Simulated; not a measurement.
A series of calculations on CH8F2OSi2

Part 1: Relaxation

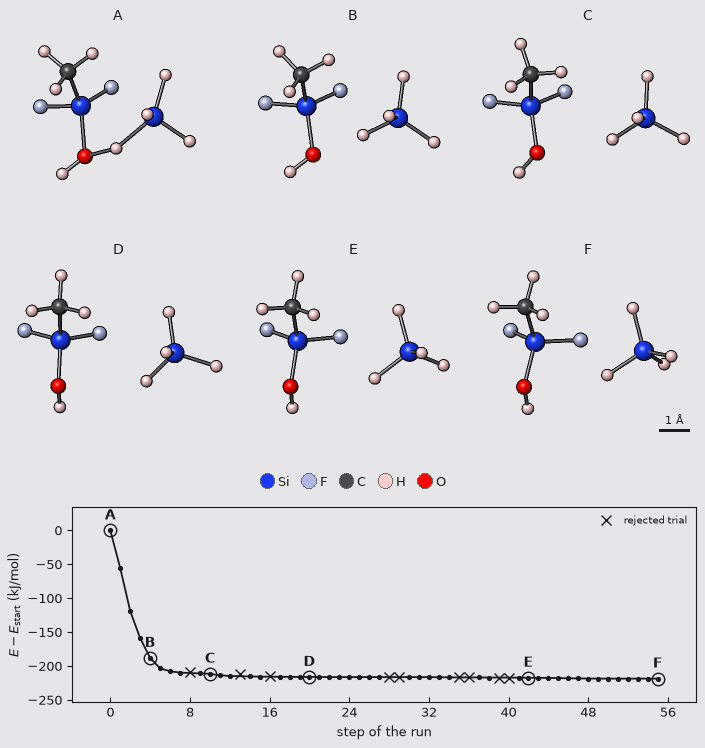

Frames of a relaxation of CH$_{8}$F$_{2}$OSi$_{2}$ (started from a transition state, displaced along its imaginary mode), marked on the history of the run. Style: ball-and-stick. Shown from a free direction.

Computed with RKS PBE0-D4/def2-TZVP. (force threshold 0.005 eV/Å; at most 200 steps)

Describe the path.

Answer. The energy falls by 218.5 kJ/mol in 46 accepted moves (55 points after the start). Largest force component: 2.1 eV/Å at the start, 0.0025 eV/Å at the end. The line search rejected the trial steps at points 8, 13, 16, 28, 29, 35, 36, 39 and more of the run, counted from 0. The largest move after the best rigid fit is that of an H atom, 1.82 Å. Largest moves by element: H 1.82 Å, O 1.07 Å, F 0.77 Å, Si 0.74 Å, C 0.47 Å. Among the contacts that change: H–O 1.332 → 3.334 Å, H–Si 2.048 → 3.481 Å, Si–Si 2.930 → 4.180 Å, H–Si 1.793 → 1.485 Å. Among the angles between lasting bonds that change: H–Si–H 129.2° → 109.4°, C–Si–O 126.4° → 110.0°, F–Si–O 94.4° → 110.1°. Among other motions, groups turn about O–Si by about 95°, C–Si by about 35°. From step 0 to 4: an H atom moves most (0.66 Å), energy −188.1 kJ/mol. From step 4 to 10: an H atom moves most (0.55 Å), energy −23.3 kJ/mol. From step 10 to 20: H atoms move most (0.47 Å), energy −4.67 kJ/mol. From step 20 to 42: an H atom moves most (0.69 Å), energy −1.12 kJ/mol. From step 42 to 55: an H atom moves most (0.63 Å), energy −1.30 kJ/mol.

```csv
step,"E − E(0), kJ/mol","largest force component, eV/Å",note
0,0.00,2.1380,
1,-56.00,2.8428,
2,-119.21,1.3872,
3,-159.09,1.1978,
4,-188.06,0.7527,
5,-203.36,0.5164,
6,-207.65,0.2285,
7,-209.63,0.1298,
8,-208.50,0.7280,rejected
9,-210.86,0.1287,
10,-211.40,0.4989,
12,-214.60,0.1981,
15,-215.57,0.1441,
17,-215.79,0.0183,
19,-215.98,0.1166,
22,-216.18,0.0254,
24,-216.21,0.0254,
27,-216.26,0.0357,
29,-216.04,0.1969,rejected
31,-216.31,0.0057,
34,-216.63,0.0342,
36,-215.55,0.2924,rejected
38,-216.91,0.0528,
41,-217.03,0.0208,
43,-217.36,0.1053,
46,-218.03,0.0509,
48,-218.35,0.0666,
50,-218.47,0.0232,
53,-218.49,0.0083,
55,-218.49,0.0025,
```

Part 2: Relaxation

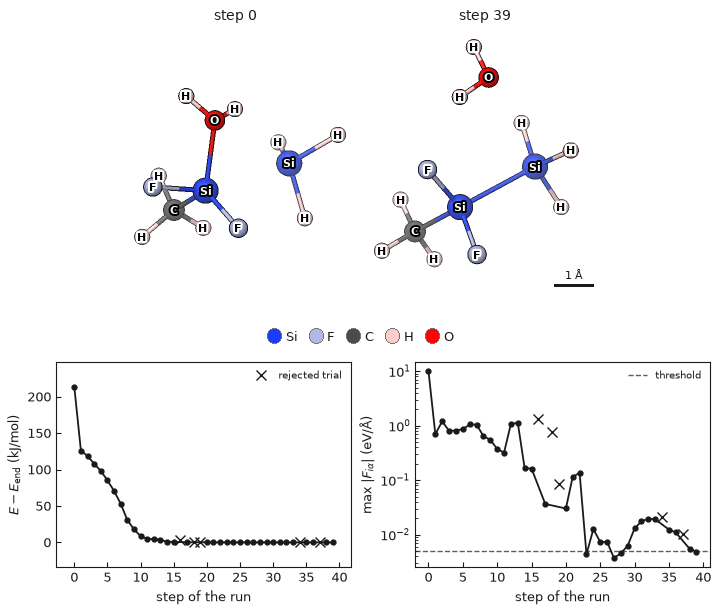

First and last geometry of a relaxation of CH8F2OSi2 (started from a transition state, displaced along its imaginary mode), with the history of the run. Style: ball-and-stick. Shown from a free direction.

These are results of an electronic-structure code, RKS PBE0-D4/def2-TZVP, not measurements.

Input
```yaml
crystal:
  periodic: [false, false, false]
  atoms:
    - {symbol: Si, position_ang: [-0.874359, 0.005733, -0.483195]}
    - {symbol: Si, position_ang: [1.210496, -1.227985, 0.655701]}
    - {symbol: F, position_ang: [-1.364013, -1.334004, -1.188355]}
    - {symbol: F, position_ang: [-2.266949, 0.890215, -0.677268]}
    - {symbol: C, position_ang: [0.296871, 1.214277, -1.225075]}
    - {symbol: H, position_ang: [-0.664420, -0.163752, 1.737773]}
    - {symbol: O, position_ang: [-1.379682, 0.010584, 1.354826]}
    - {symbol: H, position_ang: [2.348173, -0.328210, 1.062393]}
    - {symbol: H, position_ang: [1.257123, -2.342823, 1.684049]}
    - {symbol: H, position_ang: [1.620593, -1.846860, -0.633149]}
    - {symbol: H, position_ang: [-0.141969, 1.719095, -2.084814]}
    - {symbol: H, position_ang: [1.190874, 0.665945, -1.517334]}
    - {symbol: H, position_ang: [0.588527, 1.971552, -0.480587]}
    - {symbol: H, position_ang: [-1.821265, 0.766431, 1.795035]}
basis:
  gaussian: {orbitals: def2-TZVP}
hamiltonian: {xc: pbe0, dispersion: d4}
relax: {f_tol: 0.005, max_steps: 200}
```

Launched with:
```bash
dft run in.yaml --threads 4 --pin off --events-out ev --progress --plain --max-ram 41984MiB --backend cuda --devices 0, --max-vram 37GiB
```

Read the history and describe the run.

Answer. It converged. The energy falls by 213.7 kJ/mol in 34 accepted moves (39 points after the start). Largest force component: 10 eV/Å at the start, 0.0049 eV/Å at the end. The line search rejected the trial steps at points 16, 18, 19, 34, 37 of the run, counted from 0. The forces were under the threshold at step 23 (counted from 0), but the run went on from there. The largest move after the best rigid fit is that of H6, 1.63 Å. By element the largest moves are H 1.63 Å, O 1.28 Å, F 0.89 Å, Si 0.61 Å, C 0.60 Å. Near-neighbour distances that change, for instance: Si1–O7 1.906 → 3.543 Å, Si1–Si2 2.677 → 2.344 Å, H6–O7 0.830 → 0.959 Å, Si1–F4 1.661 → 1.612 Å. Bonds break, among them: Si1–O7 (1.91 → 3.54 Å). Among the angles between lasting bonds that change: F3–Si1–C5 124.8° → 108.6°, F4–Si1–C5 97.9° → 107.2°, H8–Si2–H9 103.5° → 112.2°. The run took about 40 s of wall time on a shared GPU.

Part 3: Reaction

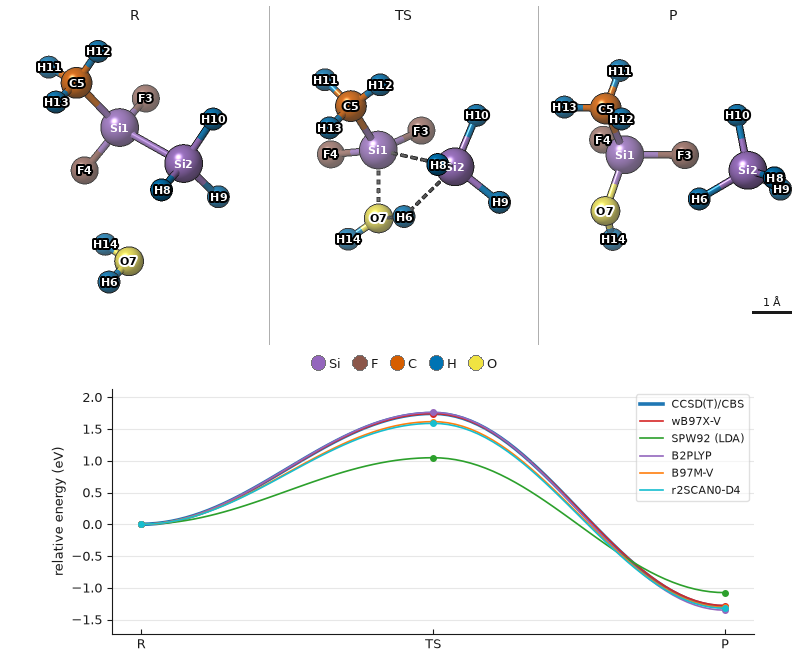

A reaction step of CH8F2OSi2, with its energy diagram. Style: ball-and-stick. Shown at a tilt. Dashed sticks mark bonds that form or break.

Stationary points at PBE0-D4/def2-TZVP, single-point energies with CCSD(T)/CBS, wB97X-V, SPW92 (LDA), B2PLYP, B97M-V, r2SCAN0-D4 (def2-TZVPP where no basis is named). The energies are electronic, without zero-point or thermal terms, and both ends are the minima reached downhill from the saddle, with any fragments still in contact. CCSD(T)/CBS stands for a frozen-core estimate: MP2 correlation extrapolated from def2-TZVPP and def2-QZVPP, CCSD(T) minus MP2 from the smaller set.

**What happens, and what does it cost?**

Counted by bonded pieces, R holds CH₆F₂Si₂ + H₂O and P holds CH₄F₂OSi + SiH₄. From R over the saddle to P, bonds form: Si1–O7 (3.54 → 1.80 → 1.62 Å), Si2–H6 (3.71 → 2.10 → 1.49 Å). Bonds break: Si1–Si2 (2.34 → 2.80 → 4.18 Å), H6–O7 (0.96 → 1.06 → 3.33 Å). The saddle has one imaginary mode, 595i cm⁻¹. With CCSD(T)/CBS the barrier is 1.75 eV from R and 3.04 eV from P, and P lies 1.30 eV below R.

```
      level  barrier from R (eV)  barrier from P (eV)  P less R (eV)
CCSD(T)/CBS                 1.75                 3.04          −1.30
    wB97X-V                 1.74                 3.02          −1.28
SPW92 (LDA)                 1.05                 2.12          −1.08
     B2PLYP                 1.76                 3.11          −1.35
     B97M-V                 1.61                 2.92          −1.31
 r2SCAN0-D4                 1.59                 2.91          −1.32
```

Against CCSD(T)/CBS, wB97X-V comes closest on the barrier from R (0.00 eV) and SPW92 (LDA) misses most (−0.70 eV).

Hardware for the timed runs behind this: one NVIDIA H100 GPU, with 4 threads of AMD EPYC 7R13. The hosts and some GPUs were shared with other jobs. The program was a development build.
